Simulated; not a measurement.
Single-point calculation of Nb

Nb (1 atom in the cell), computed with DFT HSE06, scalar-relativistic, plane waves, PAW, no spin polarisation (unnamed code).

The structure was built on a prototype by a generator; it need not be a known phase. It belongs to a series of runs on one base structure; here: volume 18.479 Å³/atom. Figures and captions count atoms from 1; the log counts them from 0 in places.

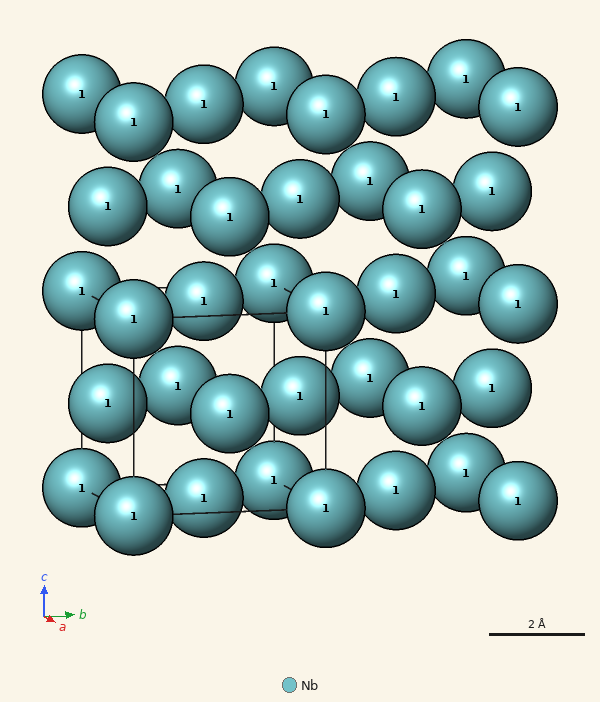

*The structure as given in the input (spheres-only view of the cell 4 times as large as that of the calculation, set on its symmetry axes, repeated 1 × 2 × 2, seen slightly off an axis; atoms are numbered from 1 in the order of the input).*

**The input**
```yaml
crystal:
  lattice:
    - [0.0, 2.0983782754, 2.0983782754]
    - [2.0983782754, 0.0, 2.0983782754]
    - [2.0983782754, 2.0983782754, 0.0]
  atoms:
    - { symbol: Nb, position: [0.0, 0.0, 0.0] }
basis:
  ecutwfc: 420
  ecutrho_ratio: 4
kpoints:
  mp_grid: { grid: [8, 8, 8] }
hamiltonian:
  xc: hse06
scf:
  occupations: { method: gaussian, width: 0.05 }
output:
  forces: true
  stress: true
  eigenvalues: true
```

**The program's output**
```
Warning: output.stress: scf.convergence.dr2_threshold = 1e-7 eV (the SCF's general default) is looser than the 1e-10 eV advised for a printed stress (1e-10 eV for each atom of the cell: 1). What an SCF threshold leaves in a stress goes as its square root, and in the free energy as the threshold itself, and one threshold admits the most on a small cell: of the crystals measured, under no hybrid functional and no lock of the moments, on runs that ended without the residual-converged pass, on stresses that held no estimate of that error, the worst erred by over 100 MPa in a component at 1e-7 eV an atom and by under 5 at 1e-10. Set scf.convergence.dr2_threshold to 1e-10 eV or tighter. The threshold is an SCF's pass mark: one that does not reach it within its budget of iterations ends unconverged, or closes short of it on a stop that the run arms, and scf.convergence.dr2_threshold's page says what that costs each kind of run
Warning: output.stress: scf.exx.energy_threshold = 1e-6 eV is looser than the 1e-8 eV advised for a stress under a hybrid functional (1e-8 eV for each atom of the cell: 1). Every SCF of the exchange loop can meet its threshold on dr2 while the loop round them stops early: no threshold on dr2 bounds what that leaves in the stress. Set scf.exx.energy_threshold to 1e-8 eV or tighter. The threshold is the loop's pass mark: a loop that does not reach it within its budget of cycles ends unconverged, and scf.exx.energy_threshold's page has the law
Engine: dft, aarch64-unknown-linux-gnu
Pseudopotentials: kind: paw
Pseudopotential: Nb, paw, valence charge 13, recommended cutoff 420 eV (normal), Nb.paw
Functional definition: HSE06
  parameter a = 0.25
  parameter omega = 0.11/bohr
  exchange = pbe_x - a*pbe_x_sr(omega) + a*exact_x_sr(omega)
  correlation = pbe_c
Crystal: 1 atoms, lattice volume = 18.479 Å³
Basis set: ecut = 420 eV, 339 PW (Γ), exchange–correlation on 40×40×40 points (8 copies of the dense FFT grid, shifted against one another)
Bands: 11, of which v1, the nominal top of the filled ones, is band 7 counted from 1 (6 counted from 0)
Symmetry: 48 space group operations
Space group: Fm-3m (ITA 225), of the structure as read, at distance tolerance 2.6e-5 Å
k-points: 29 of 512
Non-local potential: Nb, projectors of the file, l = 0: 3, l = 1: 2, l = 2: 2, l = 3: 1
PAW form: soft (Blöchl's): semilocal exchange-correlation on the pseudo side does not see the compensation charge
PAW frozen core: Nb, regenerated for the run's functional, and the local potential with it (the file was generated under x = pbe(κ = 0.804, μ = 0.2195149727645171), c = pbe(β = 0.06672455060314922))
PAW one-centre angular grid: Nb, 590 points (default); XC on 64 Gauss nodes
Initial density: superposition of atomic densities (neutral atoms: chi_scale 0, normalization atom), corrected by the library's trained network
Initial wavefunctions: pseudopotential atomic-orbital guess
Functional: x = pbe(κ = 0.804, μ = 0.2195149727645171), c = pbe(β = 0.06672455060314922), warm-up for x = pbe(κ = 0.804, μ = 0.2195149727645171) + 0.25 (exact − pbe) at short range (hse, ω = 0.20786987370883472 Å⁻¹), c = pbe(β = 0.06672455060314922); HSE06 as pw.x's `hse` composes it (authors' and Libxc's form: `xc: wpbeh`)
SCF iter   1: F=—  HF=-4551.949784 eV  |F-HF|=—  |Δ(HF+E_count)|=         —  Δρ=2.42e-3  dr2=3.41e-4  ethr=1.77e-3  ⟨swp⟩=7.0  Hψ=1272  notcnv=0
preconditioner: auto → none  [metal: Δε(μ)=0.013 eV  Ē_g=7.229 eV  σ=0.050 eV  W_gap=0.14  n_scr=0 (ndim 8)  ℏωp=19.3 eV  f_vac=0.000  D(μ)=2.10/eV (n_scr^D=26)]
SCF iter   2: F=—  HF=-4551.950148 eV  |F-HF|=—  |Δ(HF+E_count)|=   3.64e-4  Δρ=1.19e-3  dr2=7.41e-5  ethr=2.62e-6  ⟨swp⟩=3.3  Hψ=742  notcnv=0  defer=1
iter 3 solved again at ethr=4.04e-8 eV; its pass at ethr=5.70e-7 eV (dr2=5.25e-6 eV) is discarded
SCF iter   3: F=—  HF=-4551.950245 eV  |F-HF|=—  |Δ(HF+E_count)|=   9.65e-5  Δρ=2.25e-4  dr2=5.45e-6  ethr=4.04e-8  ⟨swp⟩=2.0  Hψ=1057  notcnv=0
SCF iter   4: F=—  HF=-4551.950245 eV  |F-HF|=—  |Δ(HF+E_count)|=   5.96e-7  Δρ=2.36e-5  dr2=5.15e-8  ethr=4.04e-8  ⟨swp⟩=3.0  Hψ=572  notcnv=0
SCF iter   5: F=—  HF=-4551.950245 eV  |F-HF|=—  |Δ(HF+E_count)|=   3.17e-9  Δρ=4.44e-6  dr2=1.14e-9  ethr=3.96e-10  ⟨swp⟩=3.0  Hψ=696  notcnv=0
SCF iter   6: F=-4551.950245 eV  HF=-4551.950245 eV  |F-HF|=1.05e-10  |Δ(HF+E_count)|=  2.70e-10  Δρ=1.36e-6  dr2=1.60e-10  ethr=8.78e-12  ⟨swp⟩=2.0  Hψ=509  notcnv=0
SCF 1 converged in 6 iterations: F = -4551.950245 eV  dr2 = 1.60e-10
  greatest PAW one-centre occupation: 0.998 electrons in one spin orbital (limit 2), on the Nb atom at site 0 (counted from 0), in its partial waves of l = 0
Initial density: handed on by an earlier stage of this run
Initial wavefunctions: those handed on with the density
Functional: x = pbe(κ = 0.804, μ = 0.2195149727645171) + 0.25 (exact − pbe) at short range (hse, ω = 0.20786987370883472 Å⁻¹), c = pbe(β = 0.06672455060314922); HSE06 as pw.x's `hse` composes it (authors' and Libxc's form: `xc: wpbeh`)
Exchange kernel: α = 0.2500, screened, ω = 0.2079 Å⁻¹, Wigner–Seitz truncation, v(0) = 1046.5830 eV·Å³, q-mesh 8×8×8, nearest image of the exchange supercell L = 23.74 Å, pair-density grid 12×12×12, without the augmentation charges, whose exchange is taken in its separable form by FFT convolution over the k-point mesh (sized by the pseudopotential files, 18×18×18 at the most), smooth part of the exact exchange by density-matrix convolution
Frozen-core exchange: fock
iter 1 solved again at ethr=2.36e-4 eV; its pass at ethr=1.00e-1 eV (dr2=3.07e-2 eV) is discarded
SCF iter   1: F=—  HF=-4553.884506 eV  |F-HF|=—  |Δ(HF+E_count)|=         —  Δρ=1.19e-2  dr2=3.48e-2  ethr=2.36e-4  ⟨swp⟩=3.1  Hψ=1245  notcnv=0
preconditioner: auto → none  [insulator: Δε(μ)=0.130 eV  Ē_g=8.280 eV  σ=0.050 eV  W_gap=0.54  n_scr=0 (ndim 8)  ℏωp=19.3 eV  f_vac=0.000  D(μ)=1.47/eV (n_scr^D=14)]
SCF iter   2: F=—  HF=-4553.870573 eV  |F-HF|=—  |Δ(HF+E_count)|=   1.39e-2  Δρ=2.16e-3  dr2=3.14e-3  ethr=2.36e-4  ⟨swp⟩=3.0  Hψ=715  notcnv=0
SCF iter   3: F=—  HF=-4553.870481 eV  |F-HF|=—  |Δ(HF+E_count)|=   9.24e-5  Δρ=9.84e-4  dr2=2.52e-3  ethr=3.74e-6  ⟨swp⟩=3.0  Hψ=615  notcnv=0
SCF iter   4: F=—  HF=-4553.877768 eV  |F-HF|=—  |Δ(HF+E_count)|=   7.29e-3  Δρ=1.62e-3  dr2=1.45e-3  ethr=4.69e-7  ⟨swp⟩=3.9  Hψ=703  notcnv=0
SCF iter   5: F=—  HF=-4553.879253 eV  |F-HF|=—  |Δ(HF+E_count)|=   1.49e-3  Δρ=3.32e-4  dr2=2.01e-5  ethr=4.69e-7  ⟨swp⟩=4.0  Hψ=785  notcnv=0
SCF iter   6: F=-4553.879252 eV  HF=-4553.879253 eV  |F-HF|=5.09e-7  |Δ(HF+E_count)|=   9.47e-7  Δρ=7.06e-5  dr2=8.92e-7  ethr=1.35e-7  ⟨swp⟩=3.0  Hψ=599  notcnv=0
SCF 2 stopped early in 6 iterations: F = -4553.879252 eV  dr2 = 8.92e-7
  greatest PAW one-centre occupation: 0.999 electrons in one spin orbital (limit 2), on the Nb atom at site 0 (counted from 0), in its partial waves of l = 0
hybrid outer 1: dexx = +1.121e-2 eV, tail = 1.11e-5 eV
Exchange kernel: α = 0.2500, screened, ω = 0.2079 Å⁻¹, Wigner–Seitz truncation, v(0) = 1046.5830 eV·Å³, q-mesh 8×8×8, nearest image of the exchange supercell L = 23.74 Å, pair-density grid 12×12×12, without the augmentation charges, whose exchange is taken in its separable form by FFT convolution over the k-point mesh (sized by the pseudopotential files, 18×18×18 at the most), smooth part of the exact exchange by density-matrix convolution
Frozen-core exchange: fock
SCF iter   1: F=—  HF=-4553.879195 eV  |F-HF|=—  |Δ(HF+E_count)|=         —  Δρ=4.89e-5  dr2=1.84e-7  ethr=4.28e-7  ⟨swp⟩=4.0  Hψ=921  notcnv=0
preconditioner: auto → none  [metal: Δε(μ)=0.022 eV  Ē_g=8.250 eV  σ=0.050 eV  W_gap=0.23  n_scr=0 (ndim 8)  ℏωp=19.3 eV  f_vac=0.000  D(μ)=1.33/eV (n_scr^D=14)]
SCF iter   2: F=—  HF=-4553.879195 eV  |F-HF|=—  |Δ(HF+E_count)|=   2.19e-7  Δρ=2.53e-5  dr2=4.38e-8  ethr=1.30e-9  ⟨swp⟩=3.2  Hψ=595  notcnv=0
SCF iter   3: F=-4553.879195 eV  HF=-4553.879195 eV  |F-HF|=6.55e-11  |Δ(HF+E_count)|=   1.01e-8  Δρ=5.09e-6  dr2=2.05e-9  ethr=3.23e-10  ⟨swp⟩=2.8  Hψ=575  notcnv=0  defer=2
SCF 3 converged in 3 iterations: F = -4553.879195 eV  dr2 = 2.05e-9
  Residual-converged pass: ⟨swp⟩=3.0  Hψ=658  notcnv=0  max |occ|·‖R‖ = 2.4e-6 eV (tolerance 2.4e-6 eV)  dr2=2.05e-9  dr2_onsite=5.49e-11  max |Δocc| = 1.7e-10
```

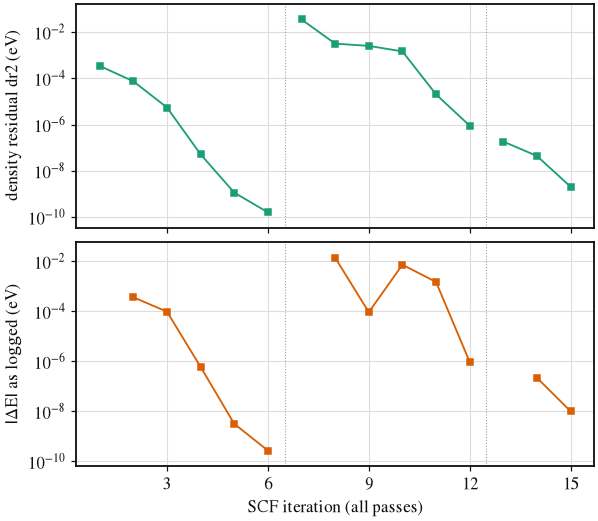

*Convergence of the self-consistent field: density residual dr2 and size of the energy change against the SCF iteration. The run starts with a semilocal functional; after that each stretch between dotted lines is one SCF of the hybrid functional between two exact rebuilds of the exchange operator by the outer loop. Early passes are stopped at a loose threshold.*

The passes take 6, 6 and 3 iterations.

```
hybrid outer 2: dexx = +2.384e-7 eV, tail = 7.23e-9 eV, Δε = 2.59e-3 eV (about 6.78e-5 eV left of the loop's levels)
hybrid SCF converged: 2 outer / 9 inner (+6 warm-up), last move |dexx| = 2.38e-7 eV, tail = 7.23e-9 eV
Stability not checked: this state was not tested for a lower state beside it, because the functional holds exact exchange (a hybrid, or Hartree-Fock), whose exchange loop this test does not read (fock_operator; see scf.lower_state_search)
Free energy (F): -4553.879195 eV
Frozen-core exchange: fock
Harris-Foulkes:  -4553.879195 eV  (|F-HF|=6.55e-11)
Internal energy: -4553.877535 eV  (E = F + TS)
E sigma→0 (E₀):  -4553.878365 eV
Entropy (-TS):   -0.001660 eV (-1.660 meV/atom)
Fermi energy:    17.642548 eV
--- Per-component energies (eV) ---
  E_band       = -99.724778
  E_kinetic    = 393.527972
  E_local      = -702.306756  (includes V_loc(G=0)·N_el)
  E_nonlocal   = 117.682575
  E_hartree    = 216.916569
  E_xc         = -140.679364
  E_vxc        = -169.193556  (∫ρ·V_xc dr)
  E_exx        = -35.923381  (= α·E_x^exact, valence–valence)
  E_paw        = -3073.383703  (= ΣΔE_a)
  E_vpaw       = -101.421092  (= ΣTr[D̂ρ^β])
  E_aug_tail   = 0.000007  (compensation charges beyond the density's cutoff)
  E_ewald      = -1329.293886
  E_core_change = -0.417572  (= ΣΔE_core)
  E_smearing   = -0.001660  (= −TS)
  E_closure    = 0.000002  (closes the sum)
  Σ components = -4553.879195   (vs F -4553.879195, Δ=0.00e0)
--- Forces (eV/Å), atoms counted from 1 ---
  atom   1  Nb     0.00000000    -0.00000000    -0.00000000
  max |Σ_I F_I| component: 1.03e-32 eV/Å
--- Stress (GPa, compression-positive) ---
        0.201266       0.000000      -0.000000
        0.000000       0.201266       0.000000
       -0.000000       0.000000       0.201266
  P = ⅓ Tr σ = 0.2013 GPa (2.013 kbar)
--- Band table (eV; the first three rows and the last of 29) ---
  k-point 0: bands = ["-41.1414", "-15.0140", "-15.0140", "-15.0140", "10.2590", "17.8931", "17.8931", "17.8931", "21.1028", "21.1028", "29.9177"]
  k-point 1: bands = ["-41.1078", "-15.2346", "-15.0392", "-15.0392", "10.9027", "17.3209", "18.1652", "18.1652", "20.8629", "20.8629", "31.1138"]
  k-point 2: bands = ["-41.0255", "-15.7474", "-15.0998", "-15.0998", "12.3242", "16.6589", "18.3610", "18.3610", "21.0372", "21.0372", "30.5945"]
  k-point 28: bands = ["-40.8301", "-15.9195", "-15.9195", "-15.5258", "14.4087", "16.0747", "16.0747", "20.0174", "23.6464", "28.6259", "28.6259"]
```

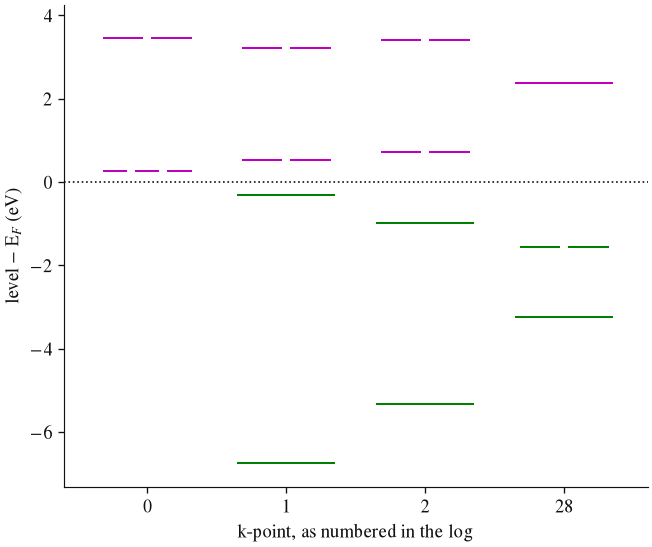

*Kohn–Sham levels near the Fermi level (dotted) at the few k-points that the log prints; levels within 0.02 eV of each other stand side by side.*

The system is metallic on the full mesh.

**Summary**

- outcome: converged
- space group (tolerance 0.01 Å): Fm-3m (225)
- electrons treated: 13
- free energy: −4553.8792 eV
- Fermi energy: 17.643 eV
- gap on the k-point mesh: none (metallic)
- pressure: 0.20 GPa
- largest force (length of the vector): under 0.001 eV/Å
- hardware: 4 threads of an Arm (aarch64) CPU, shared host
- wall time: 7.1 s (CPU time 23 s)
- peak memory: 0.99 GiB

**Notes**

Warnings of the run: the exchange loop's threshold is looser than advised for the stress; the SCF threshold is looser than advised for the printed stress.
